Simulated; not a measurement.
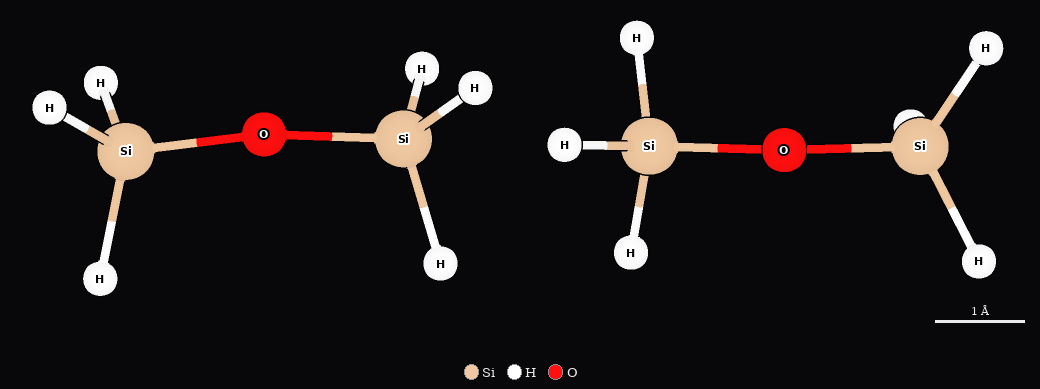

Two geometries of Si$_{2}$H$_{6}$O, drawn at one scale. One is the start of a relaxation, the other its converged end. Style: ball-and-stick. Shown face on.

These are results of RKS PBE0-D4/def2-TZVP, not measurements. Settings: force threshold 0.005 eV/Å; at most 200 steps.

Which one is relaxed?

The left one is the relaxed one. It is one of the separated products of a reaction. After 26 accepted moves (31 points after the start) the energy has fallen by 0.037 eV. The largest force component goes from 0.64 to 0.0035 eV/Å. The line search rejected the trial steps at points 14, 21, 22, 25, 27 of the run. The forces were under the threshold at step 19, but the run went on from there. The largest move after the best rigid fit is that of an H atom, 0.77 Å. By element the largest moves are H 0.77 Å, O 0.28 Å, Si 0.10 Å. Among the contacts that change: O–Si 1.661 → 1.634 Å, H–Si 1.481 → 1.486 Å. Bond angles that change, for instance: Si–O–Si 133.8° → 147.4°. Groups turn about O–Si by about 45°. Cost: 74 s on 4 threads of Intel Xeon @ 2.50GHz (shared host).
